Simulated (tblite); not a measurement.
# C$_{5}$H$_{20}$F$_{2}$O$_{3}$Si$_{5}$: geometry relaxation (part 1 of 2)

C$_{5}$H$_{20}$F$_{2}$O$_{3}$Si$_{5}$, SMILES C[Si@H](CC[Si](F)(F)CC[Si@H](O)O[SiH3])O[SiH3], computed with GFN2-xTB geometry optimisation, gas phase (tblite 0.8.0).

The run did not end well.

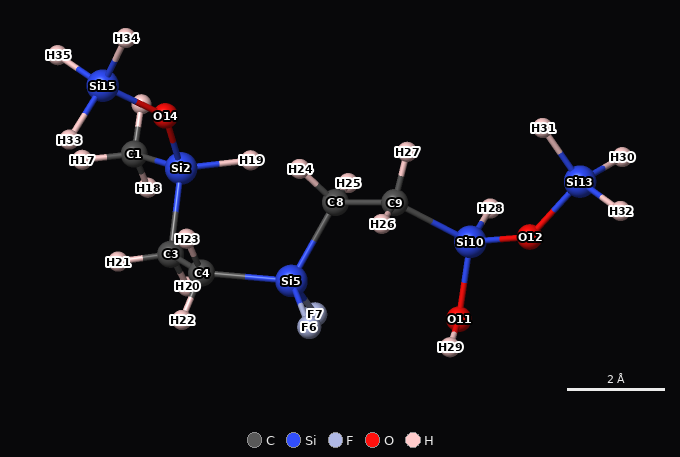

Fig. 1: The input geometry (ball-and-stick view, seen at a tilt; atoms are numbered from 1 in the order of the input).

**Input file**
```
{"job": {"xc": "GFN2-xTB", "basis": "xTB", "kind": "relax"}, "charge": 0, "multiplicity": 1}
C     -4.338800     1.609600    -1.350200
Si    -2.910500     0.736500    -0.592200
C     -2.424900    -0.789900    -1.606500
C     -1.335400    -1.698800    -1.060900
Si     0.435000    -1.090600    -1.071500
F      1.408300    -2.362800    -1.036000
F      0.667400    -0.285100    -2.450400
C      0.879000     0.025500     0.372800
C      2.275800    -0.140100     0.991000
Si     3.742000     0.508600     0.012700
O      3.866700    -0.224400    -1.473400
O      5.165900     0.275500     0.818500
Si     5.973100     0.910800     2.124800
O     -3.147600     0.329300     1.006900
Si    -4.259900    -0.446700     1.963300
H     -4.603000     2.516700    -0.773300
H     -5.233200     0.975400    -1.370900
H     -4.122600     1.906100    -2.377300
H     -1.736100     1.642700    -0.604200
H     -2.160200    -0.445300    -2.611500
H     -3.351300    -1.377400    -1.712900
H     -1.346400    -2.620500    -1.654300
H     -1.576700    -2.008400    -0.017500
H      0.136600    -0.200900     1.158700
H      0.710700     1.069600     0.079400
H      2.445400    -1.192400     1.237400
H      2.275100     0.406200     1.946200
H      3.553900     1.959900    -0.209100
H      4.086700    -1.167700    -1.464300
H      6.302500     2.336100     1.874900
H      5.125800     0.803900     3.319700
H      7.226000     0.147300     2.341800
H     -4.368100    -1.861900     1.504900
H     -3.799300    -0.426300     3.379800
H     -5.573400     0.212000     1.830900
```

The first line tells a small driver script what to run in tblite; the rest is the geometry in Å.

Run on 1 CPU thread, shared host.

Command:
```bash
OMP_NUM_THREADS=1 python <driver script> task.json out
```

**Output**
```
step      E/eV     max force
  0   -1403.73247    2.116
  1   -1403.89645    0.580
  2   -1403.94999    0.408
  3   -1403.99761    0.566
  4   -1404.03746    0.511
  5   -1404.07217    0.365
  6   -1404.10783    0.372
  7   -1404.14008    0.449
  8   -1404.16309    0.359
  9   -1404.17661    0.239
 10   -1404.18492    0.162
 11   -1404.19279    0.218
 12   -1404.20082    0.208
 13   -1404.20682    0.133
 14   -1404.21097    0.110
 15   -1404.21508    0.213
 16   -1404.21993    0.251
 17   -1404.22487    0.182
 18   -1404.22888    0.113
 19   -1404.23189    0.094
 20   -1404.23447    0.132
 21   -1404.23695    0.118
 22   -1404.23932    0.090
 23   -1404.24157    0.134
 24   -1404.24376    0.144
 25   -1404.24599    0.110
 26   -1404.24822    0.077
 27   -1404.25044    0.081
 28   -1404.25287    0.122
 29   -1404.25572    0.152
 30   -1404.25858    0.115
 31   -1404.26093    0.092
 32   -1404.26281    0.088
 33   -1404.26474    0.097
 34   -1404.26698    0.105
 35   -1404.26956    0.128
 36   -1404.27189    0.130
 37   -1404.27404    0.113
 38   -1404.27596    0.109
 39   -1404.27844    0.107
 40   -1404.28064    0.104
 41   -1404.28291    0.087
 42   -1404.28454    0.106
 43   -1404.28614    0.096
 44   -1404.28758    0.095
 45   -1404.28957    0.089
 46   -1404.29097    0.101
 47   -1404.29282    0.098
 48   -1404.29453    0.076
 49   -1404.29630    0.085
 50   -1404.29802    0.090
 51   -1404.29948    0.165
 52   -1404.30086    0.312
 53   -1404.30319    0.118
 54   -1404.30582    0.138
 55   -1404.30750    0.178
 56   -1404.30928    0.167
 57   -1404.31095    0.120
 58   -1404.31246    0.101
 59   -1404.31382    0.060
 60   -1404.31474    0.219
 61   -1404.31654    0.084
 62   -1404.31799    0.089
 63   -1404.32016    0.084
 64   -1404.32086    0.070
 65   -1404.32294    0.101
 66   -1404.32427    0.082
 67   -1404.32567    0.155
 68   -1404.32721    0.078
 69   -1404.32877    0.095
 70   -1404.33093    0.093
 71   -1404.33227    0.118
 72   -1404.33402    0.082
 73   -1404.33502    0.165
 74   -1404.33596    0.087
 75   -1404.33702    0.073
 76   -1404.33851    0.131
 77   -1404.33948    0.067
 78   -1404.34017    0.043
 79   -1404.34064    0.043
 80   -1404.34110    0.044
 81   -1404.34162    0.066
 82   -1404.34209    0.037
 83   -1404.34209    0.037
 84   -1404.34230    0.032
 85   -1404.34276    0.035
 86   -1404.34300    0.039
 87   -1404.34359    0.044
 88   -1404.34400    0.036
 89   -1404.34441    0.032
 90   -1404.34479    0.041
 91   -1404.34524    0.042
 92   -1404.34569    0.038
 93   -1404.34616    0.041
 94   -1404.34666    0.046
 95   -1404.34723    0.049
 96   -1404.34785    0.058
 97   -1404.34849    0.050
 98   -1404.34918    0.049
 99   -1404.34992    0.052
100   -1404.35061    0.045
101   -1404.35118    0.049
102   -1404.35166    0.048
103   -1404.35220    0.048
104   -1404.35286    0.054
105   -1404.35359    0.059
106   -1404.35431    0.055
107   -1404.35491    0.084
108   -1404.35555    0.050
109   -1404.35624    0.046
110   -1404.35708    0.054
111   -1404.35774    0.048
112   -1404.35875    0.060
113   -1404.35985    0.067
114   -1404.36110    0.061
115   -1404.36224    0.072
116   -1404.36321    0.066
117   -1404.36398    0.051
118   -1404.36473    0.051
119   -1404.36562    0.062
120   -1404.36678    0.069
121   -1404.36812    0.072
122   -1404.36937    0.069
123   -1404.37046    0.071
124   -1404.37152    0.076
125   -1404.37246    0.125
126   -1404.37340    0.074
127   -1404.37429    0.051
128   -1404.37539    0.068
129   -1404.37602    0.066
130   -1404.37728    0.053
131   -1404.37814    0.052
132   -1404.37895    0.060
133   -1404.37965    0.053
134   -1404.38038    0.049
135   -1404.38103    0.041
136   -1404.38160    0.041
137   -1404.38209    0.041
138   -1404.38254    0.047
139   -1404.38298    0.054
140   -1404.38340    0.045
141   -1404.38382    0.044
142   -1404.38424    0.051
143   -1404.38466    0.049
144   -1404.38511    0.055
145   -1404.38566    0.050
146   -1404.38633    0.051
147   -1404.38704    0.051
148   -1404.38778    0.053
149   -1404.38853    0.055
150   -1404.38939    0.060
151   -1404.39042    0.066
152   -1404.39151    0.060
153   -1404.39247    0.051
154   -1404.39321    0.052
155   -1404.39384    0.053
156   -1404.39453    0.053
157   -1404.39528    0.052
158   -1404.39597    0.046
159   -1404.39651    0.039
160   -1404.39697    0.040
161   -1404.39745    0.041
162   -1404.39798    0.043
163   -1404.39852    0.039
164   -1404.39900    0.046
165   -1404.39936    0.051
166   -1404.39968    0.052
167   -1404.39996    0.034
168   -1404.40022    0.034
169   -1404.40048    0.041
170   -1404.40074    0.038
171   -1404.40094    0.030
172   -1404.40109    0.025
173   -1404.40125    0.030
174   -1404.40149    0.042
175   -1404.40180    0.053
176   -1404.40208    0.039
177   -1404.40226    0.029
178   -1404.40243    0.031
179   -1404.40263    0.040
180   -1404.40288    0.049
181   -1404.40310    0.036
182   -1404.40326    0.022
183   -1404.40340    0.022
184   -1404.40357    0.031
185   -1404.40378    0.036
186   -1404.40396    0.026
187   -1404.40413    0.028
188   -1404.40433    0.029
189   -1404.40460    0.044
190   -1404.40492    0.044
191   -1404.40519    0.034
192   -1404.40540    0.030
193   -1404.40561    0.032
194   -1404.40588    0.035
195   -1404.40616    0.031
196   -1404.40640    0.025
197   -1404.40660    0.029
198   -1404.40683    0.040
199   -1404.40709    0.038
200   -1404.40733    0.024
201   -1404.40752    0.026
202   -1404.40767    0.021
203   -1404.40782    0.022
204   -1404.40796    0.019
205   -1404.40807    0.017
206   -1404.40816    0.017
207   -1404.40825    0.020
208   -1404.40835    0.019
209   -1404.40842    0.016
210   -1404.40848    0.015
211   -1404.40855    0.017
212   -1404.40863    0.019
213   -1404.40871    0.020
214   -1404.40877    0.017
215   -1404.40881    0.013
216   -1404.40885    0.013
217   -1404.40889    0.012
218   -1404.40893    0.012
219   -1404.40896    0.010
220   -1404.40898    0.010
221   -1404.40901    0.009
222   -1404.40903    0.010
223   -1404.40905    0.009
224   -1404.40907    0.010
225   -1404.40910    0.011
226   -1404.40912    0.010
227   -1404.40915    0.012
228   -1404.40917    0.011
229   -1404.40919    0.013
230   -1404.40922    0.013
231   -1404.40927    0.014
232   -1404.40932    0.016
233   -1404.40938    0.016
234   -1404.40943    0.013
235   -1404.40949    0.018
236   -1404.40955    0.024
237   -1404.40963    0.021
238   -1404.40971    0.019
239   -1404.40979    0.018
240   -1404.40988    0.025
241   -1404.40998    0.033
242   -1404.41012    0.036
243   -1404.41030    0.035
244   -1404.41046    0.027
245   -1404.41059    0.027
246   -1404.41069    0.029
247   -1404.41082    0.030
248   -1404.41095    0.022
249   -1404.41109    0.025
250   -1404.41124    0.034
251   -1404.41140    0.032
252   -1404.41157    0.035
253   -1404.41172    0.025
254   -1404.41184    0.026
255   -1404.41195    0.023
256   -1404.41210    0.032
257   -1404.41231    0.033
258   -1404.41253    0.030
259   -1404.41270    0.030
260   -1404.41282    0.034
261   -1404.41297    0.030
262   -1404.41315    0.030
263   -1404.41343    0.034
264   -1404.41361    0.033
265   -1404.41383    0.029
266   -1404.41406    0.031
267   -1404.41434    0.029
268   -1404.41464    0.031
269   -1404.41488    0.043
270   -1404.41488    0.049
271   -1404.41526    0.028
272   -1404.41542    0.019
273   -1404.41563    0.020
274   -1404.41579    0.021
275   -1404.41595    0.023
276   -1404.41609    0.023
277   -1404.41623    0.017
278   -1404.41634    0.017
279   -1404.41643    0.018
280   -1404.41653    0.016
281   -1404.41662    0.017
282   -1404.41675    0.019
283   -1404.41689    0.019
284   -1404.41702    0.024
285   -1404.41714    0.025
286   -1404.41729    0.022
287   -1404.41748    0.029
288   -1404.41768    0.024
289   -1404.41782    0.041
290   -1404.41804    0.026
291   -1404.41820    0.020
292   -1404.41834    0.021
293   -1404.41854    0.028
294   -1404.41881    0.026
295   -1404.41905    0.029
296   -1404.41926    0.026
297   -1404.41942    0.024
298   -1404.41954    0.028
299   -1404.41972    0.033
300   -1404.41992    0.028
301   -1404.42015    0.026
302   -1404.42031    0.025
303   -1404.42056    0.025
304   -1404.42080    0.029
305   -1404.42113    0.031
306   -1404.42150    0.038
307   -1404.42189    0.039
308   -1404.42225    0.034
309   -1404.42256    0.029
310   -1404.42281    0.042
311   -1404.42310    0.041
312   -1404.42339    0.034
313   -1404.42372    0.029
314   -1404.42389    0.030
315   -1404.42419    0.031
316   -1404.42442    0.027
317   -1404.42465    0.020
318   -1404.42481    0.023
319   -1404.42498    0.030
320   -1404.42517    0.030
321   -1404.42541    0.034
322   -1404.42562    0.029
323   -1404.42578    0.021
324   -1404.42590    0.023
325   -1404.42603    0.018
326   -1404.42618    0.018
327   -1404.42629    0.019
328   -1404.42639    0.022
329   -1404.42649    0.020
330   -1404.42659    0.016
331   -1404.42668    0.016
332   -1404.42675    0.014
333   -1404.42682    0.015
334   -1404.42688    0.016
335   -1404.42695    0.013
336   -1404.42702    0.012
337   -1404.42708    0.015
338   -1404.42714    0.017
339   -1404.42721    0.019
340   -1404.42728    0.016
341   -1404.42735    0.016
342   -1404.42742    0.016
343   -1404.42749    0.016
344   -1404.42755    0.016
345   -1404.42760    0.014
346   -1404.42766    0.015
347   -1404.42773    0.019
348   -1404.42782    0.020
349   -1404.42791    0.019
350   -1404.42798    0.019
351   -1404.42805    0.017
352   -1404.42810    0.019
353   -1404.42815    0.017
354   -1404.42820    0.012
355   -1404.42824    0.012
356   -1404.42828    0.014
357   -1404.42833    0.021
358   -1404.42839    0.021
359   -1404.42846    0.015
360   -1404.42851    0.013
361   -1404.42856    0.015
362   -1404.42860    0.018
363   -1404.42866    0.019
364   -1404.42874    0.014
365   -1404.42881    0.015
366   -1404.42887    0.017
367   -1404.42893    0.015
368   -1404.42898    0.014
369   -1404.42904    0.015
370   -1404.42910    0.014
371   -1404.42915    0.016
372   -1404.42921    0.016
373   -1404.42928    0.017
374   -1404.42936    0.018
375   -1404.42945    0.016
376   -1404.42953    0.014
377   -1404.42961    0.017
378   -1404.42967    0.014
379   -1404.42974    0.014
380   -1404.42982    0.013
381   -1404.42990    0.016
382   -1404.42998    0.017
383   -1404.43006    0.016
384   -1404.43014    0.016
385   -1404.43020    0.014
386   -1404.43026    0.013
387   -1404.43032    0.016
388   -1404.43037    0.017
389   -1404.43043    0.015
390   -1404.43047    0.013
391   -1404.43049    0.010
392   -1404.43052    0.009
393   -1404.43054    0.012
394   -1404.43057    0.011
395   -1404.43060    0.008
396   -1404.43061    0.008
397   -1404.43063    0.009
398   -1404.43065    0.012
399   -1404.43067    0.011
400   -1404.43070    0.009
401   -1404.43072    0.008
402   -1404.43075    0.009
403   -1404.43077    0.011
404   -1404.43081    0.012
405   -1404.43085    0.013
406   -1404.43088    0.013
407   -1404.43092    0.013
408   -1404.43096    0.014
409   -1404.43100    0.020
410   -1404.43105    0.018
411   -1404.43109    0.011
412   -1404.43113    0.013
413   -1404.43116    0.014
414   -1404.43120    0.016
415   -1404.43126    0.015
416   -1404.43131    0.016
417   -1404.43137    0.015
418   -1404.43142    0.017
419   -1404.43146    0.019
420   -1404.43150    0.013
421   -1404.43153    0.010
422   -1404.43155    0.010
423   -1404.43158    0.010
424   -1404.43161    0.011
425   -1404.43164    0.012
426   -1404.43167    0.013
427   -1404.43170    0.011
428   -1404.43172    0.009
429   -1404.43174    0.011
430   -1404.43177    0.012
431   -1404.43180    0.014
432   -1404.43185    0.014
433   -1404.43189    0.012
434   -1404.43192    0.011
435   -1404.43194    0.008
436   -1404.43196    0.009
437   -1404.43199    0.009
438   -1404.43202    0.010
439   -1404.43205    0.008
440   -1404.43208    0.009
441   -1404.43212    0.014
442   -1404.43215    0.016
443   -1404.43218    0.011
444   -1404.43220    0.009
445   -1404.43223    0.009
446   -1404.43225    0.009
447   -1404.43227    0.009
448   -1404.43229    0.009
449   -1404.43231    0.011
450   -1404.43233    0.011
451   -1404.43235    0.010
452   -1404.43237    0.007
453   -1404.43239    0.007
454   -1404.43241    0.007
455   -1404.43243    0.011
456   -1404.43245    0.011
457   -1404.43247    0.009
458   -1404.43250    0.009
459   -1404.43252    0.012
460   -1404.43255    0.018
461   -1404.43258    0.015
462   -1404.43261    0.016
463   -1404.43264    0.016
464   -1404.43268    0.011
465   -1404.43271    0.011
466   -1404.43275    0.010
467   -1404.43278    0.013
468   -1404.43281    0.014
469   -1404.43285    0.015
470   -1404.43289    0.016
471   -1404.43292    0.012
472   -1404.43294    0.010
473   -1404.43297    0.010
474   -1404.43299    0.010
475   -1404.43302    0.009
476   -1404.43305    0.011
477   -1404.43308    0.012
478   -1404.43312    0.014
479   -1404.43317    0.013
480   -1404.43321    0.011
481   -1404.43324    0.010
482   -1404.43327    0.011
483   -1404.43331    0.013
484   -1404.43335    0.012
485   -1404.43338    0.010
486   -1404.43341    0.011
487   -1404.43343    0.011
488   -1404.43346    0.012
489   -1404.43349    0.008
490   -1404.43352    0.009
491   -1404.43353    0.009
492   -1404.43357    0.011
493   -1404.43361    0.012
494   -1404.43365    0.009
495   -1404.43368    0.010
496   -1404.43371    0.009
497   -1404.43374    0.010
498   -1404.43378    0.011
499   -1404.43382    0.009
500   -1404.43384    0.009
501   -1404.43387    0.012
502   -1404.43389    0.011
503   -1404.43393    0.009
504   -1404.43398    0.011
505   -1404.43400    0.009
506   -1404.43405    0.009
507   -1404.43408    0.009
508   -1404.43411    0.009
509   -1404.43414    0.009
510   -1404.43418    0.013
511   -1404.43422    0.014
512   -1404.43425    0.012
513   -1404.43428    0.010
514   -1404.43430    0.008
515   -1404.43432    0.008
516   -1404.43435    0.008
517   -1404.43437    0.008
518   -1404.43439    0.007
519   -1404.43441    0.006
520   -1404.43443    0.008
521   -1404.43444    0.008
522   -1404.43446    0.006
523   -1404.43447    0.005
524   -1404.43448    0.005
525   -1404.43449    0.006
526   -1404.43450    0.006
527   -1404.43451    0.006
528   -1404.43452    0.005
529   -1404.43453    0.005
530   -1404.43454    0.005
531   -1404.43455    0.005
532   -1404.43456    0.006
533   -1404.43457    0.006
534   -1404.43458    0.006
535   -1404.43459    0.005
536   -1404.43460    0.006
537   -1404.43462    0.007
538   -1404.43463    0.008
539   -1404.43465    0.009
540   -1404.43467    0.009
541   -1404.43469    0.010
542   -1404.43470    0.009
543   -1404.43472    0.009
544   -1404.43474    0.008
545   -1404.43476    0.008
546   -1404.43477    0.009
547   -1404.43479    0.010
548   -1404.43481    0.013
549   -1404.43484    0.010
550   -1404.43486    0.009
551   -1404.43488    0.008
552   -1404.43489    0.006
553   -1404.43490    0.007
554   -1404.43492    0.007
555   -1404.43494    0.008
556   -1404.43495    0.009
557   -1404.43497    0.009
558   -1404.43499    0.009
559   -1404.43502    0.009
560   -1404.43504    0.008
561   -1404.43506    0.008
562   -1404.43508    0.010
563   -1404.43511    0.013
564   -1404.43514    0.013
565   -1404.43518    0.009
566   -1404.43520    0.007
567   -1404.43522    0.009
568   -1404.43525    0.012
569   -1404.43527    0.012
570   -1404.43531    0.012
571   -1404.43533    0.008
572   -1404.43536    0.009
573   -1404.43538    0.009
574   -1404.43541    0.008
575   -1404.43543    0.008
576   -1404.43545    0.012
577   -1404.43549    0.016
578   -1404.43553    0.015
579   -1404.43556    0.009
580   -1404.43559    0.010
581   -1404.43563    0.011
582   -1404.43566    0.013
583   -1404.43569    0.013
```

The GFN2-xTB geometry optimisation behind this (35 atoms in its input) lasted 14 s of wall time on one thread of Arm Neoverse V1. The machine was shared with other jobs, which can slow a run.
